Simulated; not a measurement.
System: In, space group P-1, 3 atoms in the cell.

```xyz
3
Lattice="3.3987 -0.0147 -0.0845 -1.7031 2.9642 0.0214 -1.3390 -0.8396 8.2704" Properties=species:S:1:pos:R:3 pbc="T T T"
In    0.8478    1.4748   -0.0316
In   -0.7425    0.5318    2.7680
In    1.0991    1.5781    5.4393
```

Computed with an electronic-structure code: DFT PBE, scalar-relativistic, plane waves, PAW, no spin polarisation, 16×16×6 k mesh, 420 eV cutoff.

What does the calculation give for the electronic structure? The path is Γ–X|Y–Γ–Z|R–Γ–T|U–Γ–V.

A metal: 3 bands cross the Fermi level along this path. Bands cross the Fermi level on every line of the path. The density of states at the Fermi level is about 1.5 per eV and cell (mean within 0.25 eV), or 0.51 per atom. By projected weight, the states within 0.3 eV of the Fermi level are In 5p (75 %) and In 5s (25 %).

The structure is an invented one, so it need not be a known or stable phase.

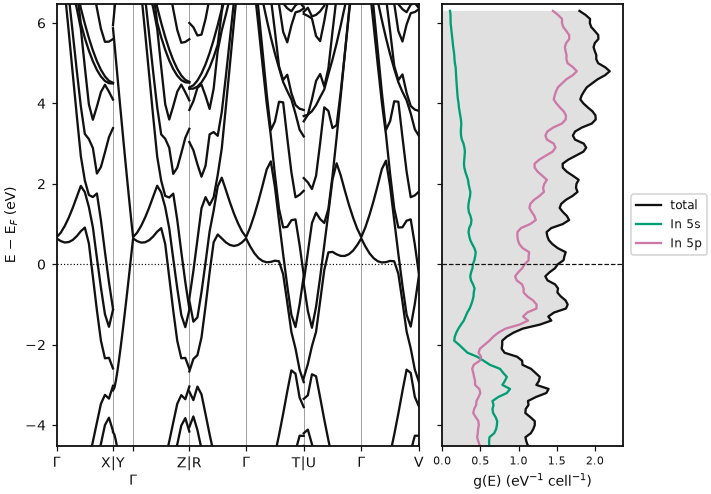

Band structure and density of states. Energies are counted from the Fermi level. The partial curves are projected on Löwdin-orthogonalised atomic shells.

Timing: the PBE single point behind this (3 atoms in its input) took 3.7 min of wall time on one thread of Arm Neoverse V1, with a peak memory of 2.2 GiB. The command was `dft run input.yaml --threads 1 --pin off --max-ram 2560MiB --backend cpu --events-out ev --progress --plain --runs-dir out`. The host was shared with other jobs. The program was a development build.
